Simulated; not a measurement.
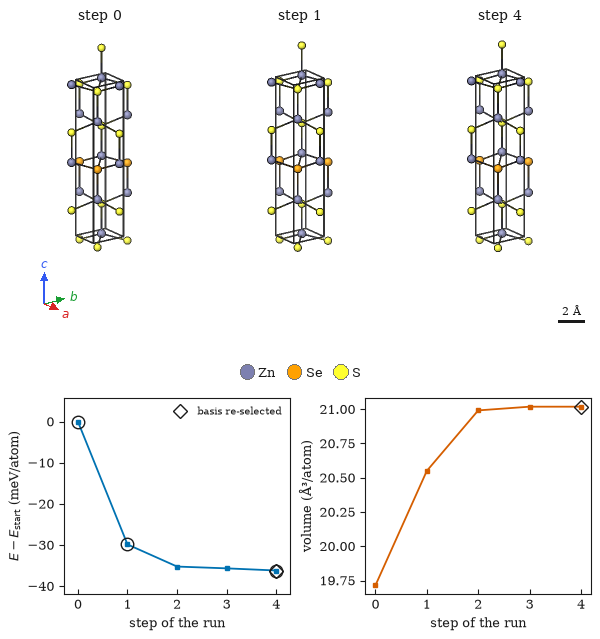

Frames of a relaxation of solid Zn$_{4}$SeS$_{3}$ (a generated structure, set up in P3m1) (coarse preliminary run), marked on the history of the run. A ball-and-stick model of the cell of the calculation, seen slightly off an axis.

Method: DFT PBE, scalar-relativistic, plane waves, PAW. Set-up: plane-wave cutoff 420 eV; k-point mesh 6 × 6 × 2; occupations gaussian; smearing width 0.1 eV; no spin polarisation; cell and atoms relaxed; force threshold 0.04 eV/Å; at most 70 steps.

### What happens along the run?

The energy falls by 36.2 meV per atom in 3 accepted moves (4 points after the start). Largest force component: 1.1 eV/Å at the start, 0.035 eV/Å at the end. Pressure: 5.25 GPa at the start and −0.03 GPa at the end. The SCF was repeated once at an unchanged geometry on a basis and grid sized afresh for the cell, which shifted the energy by 0.5 meV per atom at most. The largest move relative to the cell is that of a Zn atom, 0.14 Å along +c. Largest moves by element: Zn 0.14 Å, S 0.10 Å, Se 0.05 Å. Cell: a = b 3.818 → 3.895 Å (+2.0 %), c 12.492 → 12.797 Å (+2.4 %). Volume +6.6 %. Some distances before and after: Se–Zn 2.319 → 2.432 Å, Se–Zn 2.405 → 2.486 Å, S–Zn 2.319 → 2.377 Å, S–Zn 2.405 → 2.363 Å. Bond angles that change, for instance: Se–Zn–Se 110.9° → 106.4°, Zn–Se–Zn 110.9° → 106.4°, Zn–Se–Zn 108.0° → 112.4°. The space group stays P3m1 (No. 156). From step 0 to 1: a Zn atom moves most (0.09 Å), volume +4.2 %, energy −29.9 meV per atom. From step 1 to 4: a Zn atom moves most (0.05 Å), volume +2.3 %, energy −6.3 meV per atom.

Timing: the PBE cell relaxation behind this (8 atoms in its input) took 1.9 min (wall time) on one thread of Intel Xeon at 2.5 GHz (Skylake/Cascade Lake), with a peak memory of 0.45 GiB. The command was `dft run input.yaml --threads 1 --pin off --max-ram 2560MiB --backend cpu --events-out ev --progress --plain --runs-dir out`. The host was shared, so the time is rough. The program was a development build.
